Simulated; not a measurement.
# PtIBr: what a guessed cell relaxes into, part 2 of 3

Aim: relax a trial structure of PtIBr and see where it ends.

DFT PBE, scalar-relativistic, plane waves, PAW. Earlier steps stand in the parts before.

## 4. A loose first relaxation

Contents of input.yaml:

```yaml
crystal:
  lattice:
    - [3.21601387, 0.0, 0.0]
    - [-1.60800693, 2.78515023, 0.0]
    - [0.0, 0.0, 18.0]
  atoms:
    - { symbol: Pt, position: [0.0, 0.0, 0.49366667] }
    - { symbol: I, position: [0.66666667, 0.33333333, 0.59048282] }
    - { symbol: Br, position: [0.66666667, 0.33333333, 0.40951718] }
  periodic: [true, true, false]
basis:
  ecutwfc: 420
kpoints:
  mp_grid: { grid: [6, 6, 1] }
hamiltonian:
  xc: pbe
scf:
  occupations: { method: gaussian, width: 0.1 }
  lower_state_search: "off"
output:
  forces: true
  stress: true
  eigenvalues: true
relax:
  adjacent_minimum: "off"
  f_tol: 0.04
  max_steps: 70
  cell: { stress_2d_tol: 0.16 }
```

The run is started by

```sh
dft run input.yaml --threads 1 --pin off --max-ram 2048MiB --backend cpu --events-out ev --progress --plain --runs-dir out
```

Standard output:

```text
Warning: crystal.periodic: the lattice vector that does not repeat stood 0.000° off the slab's normal, 18.000 Å along it as the deck builds it. The run solves the slab on a vector along the normal, 30.315 Å long, with every atom where it was (on the deck's vector they left 14.74 Å outside them, and the widest stretch free of ions among them is 1.74 Å). A fractional position that the run reports is one of the run's cell, which starts as this one, and not of the deck's: it goes into a deck with that cell's vectors. The slab on that cell runs as it stands in a deck that lists each atom with its symbol and moment, types crystal.periodic and leaves out crystal.checkpoint, crystal.saddle_side, crystal.structure_sha256, crystal.space_group, crystal.setting, crystal.reduce_to_primitive, crystal.supercell, crystal.defects and each atom's wyckoff. Where those keys changed the vectors of the plane, lay the indices of each lattice_plane and lattice_line anew on these rows. Along the normal they count this vector already. An outside_sphere can name other atoms there (type this run's as sites). In the order of the run's atom list the slab is: crystal.lattice: [[3.21601387, 0.0, 0.0], [-1.60800693, 2.78515023, 0.0], [0.0, -0.0, 30.31476304]]; position: [0.0, 0.0, 0.2931245099384422]; position: [0.66666667, 0.33333333, 0.350611045383253]; position: [0.66666667, 0.33333333, 0.24315905851791214];
Warning: the atoms were moved onto the symmetric positions of the space group found under crystal.symmetry.tolerance 1.0e-5 (fractional; no operation is sought that the atoms, as they stand in a round, miss by more than twice it, and no atom is moved by as much as it), and the run uses the moved positions. Before a round's move an operation carried an atom to 2.14e-8 Å from where it should land, the largest such distance. Atom 1 (counting from 0) moved farthest, by 1.86e-8 Å; the longest move in fractions of the cell, of whichever atom, is 4.7e-4 of the tolerance, in 1 round. To run the atoms as typed, lower crystal.symmetry.tolerance until the operations that they miss are no longer found, or set crystal.symmetry.detect: false (a key that needs symmetry detection or time reversal refuses this as the deck is read). The cell that the run holds for the slab and the positions used, fractions of it, in the order of the run's atom list, to be typed as slab_cell_height_set says: crystal.lattice: [[3.2160141700240623, -2.8867514124083538e-9, 0.0], [-1.6080070825120312, 2.7851499716149406, 0.0], [0.0, 0.0, 30.31476304]]; position: [-2.4671622953265837e-17, -3.700743401630845e-17, 0.2931245099384422]; position: [0.6666666666666666, 0.33333333333333337, 0.350611045383253]; position: [0.6666666666666666, 0.33333333333333337, 0.24315905851791214]; The lattice was moved too: crystal.lattice misses the space group found at crystal.symmetry.tolerance 1.0e-5 in a digit that the deck types, which is why this is a warning: making the lattice exact moves one of its numbers by a whole unit of that number's last typed decimal, or more. The operation that it misses by the most changes a squared length by the fraction 3.25e-7. The run uses the lattice that is a stretch of the typed one, with no rotation, onto the one that keeps every operation to a double's rounding (on a very oblique basis the stretch itself rounds by more); the deck's lattice vector that moved farthest moved by 3.00e-7 Å. To run the lattice as typed, set crystal.symmetry.tolerance under 3.59e-9, the least fraction by which an operation that the lattice misses changes a squared length (the same key also sets how far an atom may lie from its image, so lowering it can lose operations that the atoms keep only within it), or set crystal.symmetry.detect: false, as for the atoms. crystal.lattice made exact, in Å and degrees: [[3.2160141700240623, -2.8867514124083538e-9, 0.0], [-1.6080070825120312, 2.7851499716149406, 0.0], [0.0, 0.0, 30.31476304]]. It is of the cell that the run set for the slab: pasted over the deck's crystal.lattice together with the atoms' positions on it (this notice's atoms.positions_frac where the atoms moved, else slab_cell_height_set's deck.positions_frac) it runs the same cell (given as lengths and angles, that cell in the form's own orientation, a rigid turn of the misfit's size from the one run here, for which a checkpoint.post_process_only pass over this run's state can be refused: where this run relaxes nothing, give such a pass this deck's own crystal.lattice, as typed; behind a relaxation, as crystal.lattice, the state's own cell, identity.cell in its checkpoint.json), and a matrix so pasted ends this notice, except on a very skew basis of the lattice, where the rounding of the pasted numbers themselves can read as a misfit: the cell is then moved again, and that move is told again. The lattice as run is in this notice's lattice.as_run_ang field (Run.prep()["deck_notices"] in Python, the deck_notice line of an events file, deck_notices of dft run --dry-run=json, or deck_notices in record.json in the deck's checkpoint.write directory).
Warning: RAYON_NUM_THREADS=1 ignored (pool sized by the plan → 1); use --threads N
crystal.periodic: the lattice vector that does not repeat stood 0.000° off the slab's normal, 18.000 Å along it as the deck builds it. The run solves the slab on a vector along the normal, 30.315 Å long, with every atom where it was (on the deck's vector they left 14.74 Å outside them, and the widest stretch free of ions among them is 1.74 Å). A fractional position that the run reports is one of the run's cell, which starts as this one, and not of the deck's: it goes into a deck with that cell's vectors. The slab on that cell runs as it stands in a deck that lists each atom with its symbol and moment, types crystal.periodic and leaves out crystal.checkpoint, crystal.saddle_side, crystal.structure_sha256, crystal.space_group, crystal.setting, crystal.reduce_to_primitive, crystal.supercell, crystal.defects and each atom's wyckoff. Where those keys changed the vectors of the plane, lay the indices of each lattice_plane and lattice_line anew on these rows. Along the normal they count this vector already. An outside_sphere can name other atoms there (type this run's as sites). In the order of the run's atom list the slab is: crystal.lattice: [[3.21601387, 0.0, 0.0], [-1.60800693, 2.78515023, 0.0], [0.0, -0.0, 30.31476304]]; position: [0.0, 0.0, 0.2931245099384422]; position: [0.66666667, 0.33333333, 0.350611045383253]; position: [0.66666667, 0.33333333, 0.24315905851791214];
Engine: dft, x86_64-unknown-linux-gnu
Pseudopotentials: kind: paw
Pseudopotential: Pt, paw, valence charge 18, recommended cutoff 420 eV (normal), Pt.paw
Pseudopotential: I, paw, valence charge 17, recommended cutoff 420 eV (normal), I.paw
Pseudopotential: Br, paw, valence charge 7, recommended cutoff 420 eV (normal), Br.paw
Functional definition: PBE
  parameter kappa = 0.804
  parameter beta = 0.06672455060314922
  exchange = pbe_x(kappa = kappa, mu = beta*pi^2/3)
  correlation = pbe_c(beta = beta)
Crystal: 3 atoms, lattice volume = 271.532 Å³
Basis set: ecut = 420 eV, 5381 PW (Γ), exchange–correlation on 48×48×432 points (8 copies of the dense FFT grid, shifted against one another)
Bands: 26, of which v1, the nominal top of the filled ones, is band 21 counted from 1 (20 counted from 0)
Symmetry: 6 space group operations
Space group: P3m1 (ITA 156), of the structure as read, at distance tolerance 6.5e-5 Å
k-points: 7 of 36 (time reversal used)
Non-local potential: Pt, projectors of the file, l = 0: 3, l = 1: 2, l = 2: 2, l = 3: 1
Non-local potential: I, projectors of the file, l = 0: 2, l = 1: 2, l = 2: 2, l = 3: 2
Non-local potential: Br, projectors of the file, l = 0: 2, l = 1: 2, l = 2: 2
PAW form: soft (Blöchl's): semilocal exchange-correlation on the pseudo side does not see the compensation charge
PAW one-centre angular grid: Pt, 590 points (default); XC on 64 Gauss nodes
PAW one-centre angular grid: I, 590 points (default); XC on 64 Gauss nodes
PAW one-centre angular grid: Br, 110 points (default); XC on 64 Gauss nodes
Initial density: superposition of atomic densities (neutral atoms: chi_scale 0, normalization atom), corrected by the library's trained network
Initial wavefunctions: pseudopotential atomic-orbital guess
Functional: x = pbe(κ = 0.804, μ = 0.2195149727645171), c = pbe(β = 0.06672455060314922)
SCF iter   1: F=—  HF=-22815.106168 eV  |F-HF|=—  |Δ(HF+E_count)|=         —  Δρ=4.36e-3  dr2=2.72e-1  ethr=1.77e-3  ⟨swp⟩=17.6  Hψ=1723  notcnv=0
preconditioner: auto → LDOS  [insulator: Δε(μ)=0.305 eV  Ē_g=10.632 eV  σ=0.100 eV  W_gap=0.89  n_scr=18 (ndim 8)  ℏωp=11.0 eV  f_vac=0.761  D(μ)=1.50/eV (n_scr^D=8)  ε∞_Penn≈2.1  β→1.0]
SCF iter   2: F=—  HF=-22815.085576 eV  |F-HF|=—  |Δ(HF+E_count)|=   2.06e-2  Δρ=1.68e-3  dr2=9.85e-3  ethr=6.48e-4  ⟨swp⟩=3.9  Hψ=397  notcnv=0  defer=3
SCF iter   3: F=—  HF=-22815.087494 eV  |F-HF|=—  |Δ(HF+E_count)|=   1.92e-3  Δρ=1.16e-3  dr2=7.72e-3  ethr=2.34e-5  ⟨swp⟩=4.1  Hψ=518  notcnv=0  defer=3
SCF iter   4: F=—  HF=-22815.085718 eV  |F-HF|=—  |Δ(HF+E_count)|=   1.78e-3  Δρ=2.91e-4  dr2=5.67e-4  ethr=1.84e-5  ⟨swp⟩=3.0  Hψ=380  notcnv=0  defer=3
SCF iter   5: F=—  HF=-22815.085771 eV  |F-HF|=—  |Δ(HF+E_count)|=   5.28e-5  Δρ=8.62e-5  dr2=2.95e-5  ethr=1.35e-6  ⟨swp⟩=4.0  Hψ=433  notcnv=0  defer=3
SCF iter   6: F=—  HF=-22815.085820 eV  |F-HF|=—  |Δ(HF+E_count)|=   4.92e-5  Δρ=2.47e-5  dr2=2.80e-6  ethr=7.03e-8  ⟨swp⟩=3.3  Hψ=360  notcnv=0  defer=3
SCF iter   7: F=—  HF=-22815.085824 eV  |F-HF|=—  |Δ(HF+E_count)|=   4.54e-6  Δρ=7.61e-6  dr2=2.84e-7  ethr=6.68e-9  ⟨swp⟩=3.4  Hψ=385  notcnv=0  defer=3
iter 8 did not close the SCF: its close was put off until two iterations running show no level that it waits for move by more than its bar (scf_convergence_deferred on its scf_iter line)
SCF iter   8: F=-22815.085825 eV  HF=-22815.085825 eV  |F-HF|=5.89e-9  |Δ(HF+E_count)|=   7.21e-8  Δρ=2.08e-6  dr2=2.64e-8  ethr=2.38e-10  ⟨swp⟩=17.6  Hψ=1321  notcnv=0
iter 9 did not close the SCF: its close was put off until two iterations running show no level that it waits for move by more than its bar (scf_convergence_deferred on its scf_iter line)
SCF iter   9: F=-22815.085825 eV  HF=-22815.085825 eV  |F-HF|=4.63e-9  |Δ(HF+E_count)|=   1.81e-8  Δρ=4.19e-7  dr2=2.94e-10  ethr=6.28e-11  ⟨swp⟩=5.9  Hψ=846  notcnv=0
SCF iter  10: F=-22815.085825 eV  HF=-22815.085825 eV  |F-HF|=1.14e-9  |Δ(HF+E_count)|=   3.67e-9  Δρ=1.17e-7  dr2=5.52e-11  ethr=1.00e-12  ⟨swp⟩=3.6  Hψ=686  notcnv=0
SCF 1 converged in 10 iterations: F = -22815.085825 eV  dr2 = 5.52e-11
relax step   1: F+E_penalty+E_count = -22815.08582455 eV  Δ(F+E_penalty+E_count) = +0.000e0 eV  max|allowed force component| = 6.079e0 eV/Å  Δτ_max = 0.0000 Å  P = +33.844 N/m  Ω = 271.532 Å³  fix = [c, alpha, beta]  reactions: c +0.000 N/m  (10 SCF iters, dr2 threshold 1.00e-7 eV, accepted)
[... from here on, the SCF cycles and remarks between the steps are left out ...]
relax step   2: F+E_penalty+E_count = -22816.94083101 eV  Δ(F+E_penalty+E_count) = -1.855e0 eV  max|allowed force component| = 2.094e0 eV/Å  Δτ_max = 0.1948 Å  P = +16.044 N/m  Ω = 282.956 Å³  energy of the carried Pulay correction = -6.616e-4 eV  fix = [c, alpha, beta]  reactions: c +0.000 N/m  (10 SCF iters, dr2 threshold 3.00e-7 eV, accepted)
relax step   3: F+E_penalty+E_count = -22817.60547354 eV  Δ(F+E_penalty+E_count) = -6.646e-1 eV  max|allowed force component| = 9.327e-1 eV/Å  Δτ_max = 0.0099 Å  P = +7.693 N/m  Ω = 310.909 Å³  energy of the carried Pulay correction = -2.171e-3 eV  fix = [c, alpha, beta]  reactions: c +0.000 N/m  (9 SCF iters, dr2 threshold 3.00e-7 eV, accepted)
relax step   4: F+E_penalty+E_count = -22817.90569577 eV  Δ(F+E_penalty+E_count) = -3.002e-1 eV  max|allowed force component| = 4.645e-1 eV/Å  Δτ_max = 0.0478 Å  P = +3.040 N/m  Ω = 339.365 Å³  energy of the carried Pulay correction = -3.567e-3 eV  fix = [c, alpha, beta]  reactions: c +0.000 N/m  (8 SCF iters, dr2 threshold 3.00e-7 eV, accepted)
relax step   5: F+E_penalty+E_count = -22817.99147391 eV  Δ(F+E_penalty+E_count) = -8.578e-2 eV  max|allowed force component| = 2.312e-1 eV/Å  Δτ_max = 0.0916 Å  P = -0.519 N/m  Ω = 370.053 Å³  energy of the carried Pulay correction = -4.937e-3 eV  fix = [c, alpha, beta]  reactions: c -0.000 N/m  (10 SCF iters, dr2 threshold 3.00e-7 eV, accepted)
relax step   6: F+E_penalty+E_count = -22817.99614444 eV  Δ(F+E_penalty+E_count) = -4.671e-3 eV  max|allowed force component| = 1.865e-1 eV/Å  Δτ_max = 0.0182 Å  P = -0.016 N/m  Ω = 365.314 Å³  energy of the carried Pulay correction = -4.734e-3 eV  fix = [c, alpha, beta]  reactions: c -0.000 N/m  (8 SCF iters, dr2 threshold 3.00e-7 eV, accepted)
relax step   7: F+E_penalty+E_count = -22817.99849225 eV  Δ(F+E_penalty+E_count) = -2.348e-3 eV  max|allowed force component| = 4.460e-2 eV/Å  Δτ_max = 0.0177 Å  P = -0.118 N/m  Ω = 365.635 Å³  energy of the carried Pulay correction = -4.748e-3 eV  fix = [c, alpha, beta]  reactions: c -0.000 N/m  (10 SCF iters, dr2 threshold 3.00e-7 eV, accepted)
relax step   8: F+E_penalty+E_count = -22817.99853517 eV  Δ(F+E_penalty+E_count) = -4.292e-5 eV  max|allowed force component| = 4.470e-2 eV/Å  Δτ_max = 0.0091 Å  P = +0.111 N/m  Ω = 365.210 Å³  energy of the carried Pulay correction = -4.729e-3 eV  fix = [c, alpha, beta]  reactions: c +0.000 N/m  (7 SCF iters, dr2 threshold 1.24e-7 eV, accepted)
relax step   9: F+E_penalty+E_count = -22817.99870052 eV  Δ(F+E_penalty+E_count) = -1.653e-4 eV  max|allowed force component| = 4.002e-4 eV/Å  Δτ_max = 0.0045 Å  P = -0.001 N/m  Ω = 365.416 Å³  energy of the carried Pulay correction = -4.738e-3 eV  fix = [c, alpha, beta]  reactions: c -0.000 N/m  (6 SCF iters, dr2 threshold 1.25e-7 eV, accepted)
relax step  10: F+E_penalty+E_count = -22818.04706066 eV  Δ(F+E_penalty+E_count) = -4.836e-2 eV  max|allowed force component| = 3.654e-3 eV/Å  Δτ_max = 0.0000 Å  P = +1.100 N/m  Ω = 365.416 Å³  fix = [c, alpha, beta]  reactions: c +0.000 N/m  stress off target by 1.10e0 N/m on what of the cell is left free  SCF on the basis re-selected at this cell (its energy is not comparable with the rows above)  (12 SCF iters)
relax step  11: F+E_penalty+E_count = -22818.06054956 eV  Δ(F+E_penalty+E_count) = -1.349e-2 eV  max|allowed force component| = 9.221e-3 eV/Å  Δτ_max = 0.0214 Å  P = +0.455 N/m  Ω = 374.145 Å³  energy of the carried Pulay correction = -3.099e-4 eV  fix = [c, alpha, beta]  reactions: c +0.000 N/m  (9 SCF iters, dr2 threshold 3.00e-7 eV, accepted)
relax step  12: F+E_penalty+E_count = -22818.06313200 eV  Δ(F+E_penalty+E_count) = -2.582e-3 eV  max|allowed force component| = 1.039e-2 eV/Å  Δτ_max = 0.0142 Å  P = +0.021 N/m  Ω = 380.254 Å³  energy of the carried Pulay correction = -5.472e-4 eV  fix = [c, alpha, beta]  reactions: c +0.000 N/m  (9 SCF iters, dr2 threshold 2.95e-7 eV, accepted)
relax step  13: F+E_penalty+E_count = -22818.06356320 eV  Δ(F+E_penalty+E_count) = -4.312e-4 eV  max|allowed force component| = 1.032e-2 eV/Å  Δτ_max = 0.0000 Å  P = +0.013 N/m  Ω = 380.254 Å³  fix = [c, alpha, beta]  reactions: c +0.000 N/m  stress off target by 1.32e-2 N/m on what of the cell is left free  SCF on the basis re-selected at this cell (its energy is not comparable with the rows above)  (11 SCF iters)
basis re-selected at this cell: Δ(F+E_penalty+E_count) = -4.312e-4 eV, ΔP = -0.008 N/m vs the last step (what re-selecting the basis moved, of the pressure what is left beyond the Pulay correction that the steps carried, after the strain that the cell walked since its last selection, with what the two solves' SCF thresholds leave and, on support functions, any second-order correction that the steps lacked; it is no measure of the basis error at this ecutwfc). The dense FFT grid was sized anew with the basis: this SCF ran on 27×27×216 points, the steps before it on 25×25×216, so part of this shift can come from that change (see relax.cell in the input reference). This SCF's stress stands 1.32e-2 N/m from its target on what of the cell is left free (relax.cell.stress_2d_tol is 1.60e-1 N/m) and its largest allowed force component is 1.03e-2 eV/Å (relax.f_tol is 4.00e-2 eV/Å): within both
SCF converged after 11 iterations
an eigenvalue changed by more than its tolerance at an iteration that met the thresholds in force, so the SCF went on 2 times, its first undamped step at iteration 8: the last check found none over its tolerance
Free energy (F): -22818.063563 eV
Harris-Foulkes:  -22818.063563 eV  (|F-HF|=5.46e-11)
Internal energy: -22818.046614 eV  (E = F + TS)
E sigma→0 (E₀):  -22818.055088 eV
Entropy (-TS):   -0.016950 eV (-5.650 meV/atom)
Fermi energy:    -5.002167 eV
--- Per-component energies (eV) ---
  E_band       = -1298.290469
  E_kinetic    = 958.570084
  E_local      = -81651.089098  (includes V_loc(G=0)·N_el)
  E_nonlocal   = 180.940829
  E_hartree    = 40229.793323
  E_xc         = -651.145493
  E_vxc        = -530.811958  (∫ρ·V_xc dr)
  E_paw        = -16516.818489  (= ΣΔE_a)
  E_vpaw       = -715.487323  (= ΣTr[D̂ρ^β])
  E_aug_tail   = 0.000180  (compensation charges beyond the density's cutoff)
  E_ewald      = 34631.702052
  E_smearing   = -0.016950  (= −TS)
  E_closure    = 0.000000  (closes the sum)
  Σ components = -22818.063563   (vs F -22818.063563, Δ=0.00e0)
--- Forces (eV/Å), atoms counted from 1 ---
  atom   1  Pt     0.00000000    -0.00000000     0.00463837
  atom   2  I      0.00000000     0.00000000     0.00568158
  atom   3  Br     0.00000000    -0.00000000    -0.01032004
  max |Σ_I F_I| component: 9.30e-8 eV/Å
--- 2D stress c σ (N/m, compression-positive) ---
        0.013181       0.000000      -0.000000
        0.000000       0.013181      -0.000000
       -0.000000      -0.000000       0.000000
  P = ½ c Tr σ = 0.0132 N/m
--- Band table (eV; the first three rows and the last of 7) ---
  k-point 0: bands = ["-102.7370", "-57.2379", "-56.8974", "-56.8974", "-51.2011", "-51.2011", "-51.1760", "-51.1760", "-51.1711", "-20.4425", "-19.2597", "-10.9549", "-8.8166", "-8.8166", "-8.3927", "-8.3927", "-7.6296", "-7.2868", "-5.6015", "-5.6015", "-4.9245", "-4.9245", "-2.9715", "-0.9996 (-1.0039°)", "-0.1900", "0.1421"]
[... 3 lines left out ...]
  ° read free of the cell's end (the report's vacuum.weakly_bound_levels)
--- Relaxed structure (11 steps of the walk, 11 accepted, 2 SCFs on fresh bases) ---
  F+E_penalty+E_count = -22818.06356320 eV   max|allowed force component| = 1.032e-2 eV/Å   (the final SCF, on the basis selected at the relaxed cell)
  cell:  # Å, volume = 380.2537 Å³
    - [3.8057854292757427, -3.4161405762715606e-9, 9.704491082405261e-89]
    - [-1.902892711679407, 3.2959068648135283, -3.790472766331725e-89]
    - [9.147638414107767e-88, 1.155678875053938e-88, 30.31476304]
  atoms:
    - { symbol: Pt, position: [-2.4671622951513435e-17, -3.7007434016308455e-17, 0.295922769286631] }
    - { symbol: I, position: [0.6666666666666666, 0.3333333333333335, 0.3510854613067833] }
    - { symbol: Br, position: [0.6666666666666666, 0.3333333333333335, 0.23988638324619307] }
```

It took 67 s on 1 thread of Intel Xeon Platinum 8488C (Sapphire Rapids), shared host; peak memory 0.6 GiB.

Relaxation path:

```csv
step,energy from step 1 (eV/cell),largest force component (eV/Å),area (Å²)
1,0.0000,6.0794,8.957
2,-1.8550,2.0943,9.334
3,-2.5196,0.9327,10.256
4,-2.8199,0.4645,11.195
5,-2.9056,0.2312,12.207
6,-2.9103,0.1865,12.051
7,-2.9127,0.0446,12.061
8,-2.9127,0.0447,12.047
9,-2.9129,0.0004,12.054
10,-2.9612,0.0037,12.054
11,-2.9747,0.0092,12.342
12,-2.9773,0.0104,12.544
13,-2.9777,0.0103,12.544
```

Step 1 is the start. The plane-wave basis is chosen anew at steps 10, 13, where the geometry repeats and the energy can jump. The program itself set the box along c to 30.3 Å, to cut off the images.

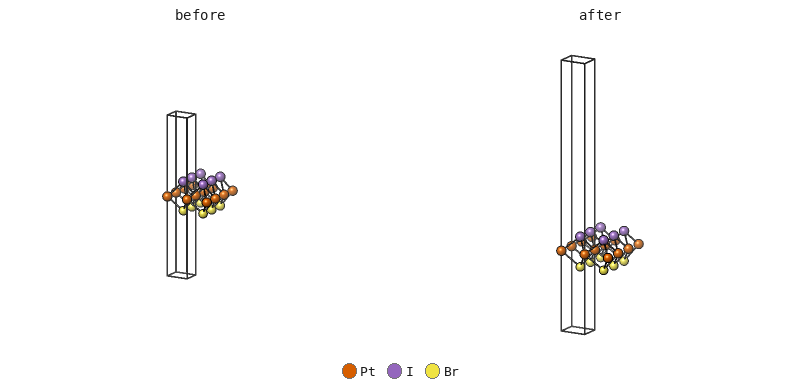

The sheet before (left) and after (right) the relaxation, at one scale.

```csv
,before,after
a (Å),3.216,3.806
b (Å),3.216,3.806
γ (°),120.0,120.0
area (Å²/atom),2.99,4.18
thickness between outermost nuclei (Å),3.26,3.37
shortest distance (Å),2.396,2.761
layer group,p3m1 (No. 69),p3m1 (No. 69)
```

[end of part 2 of 3]
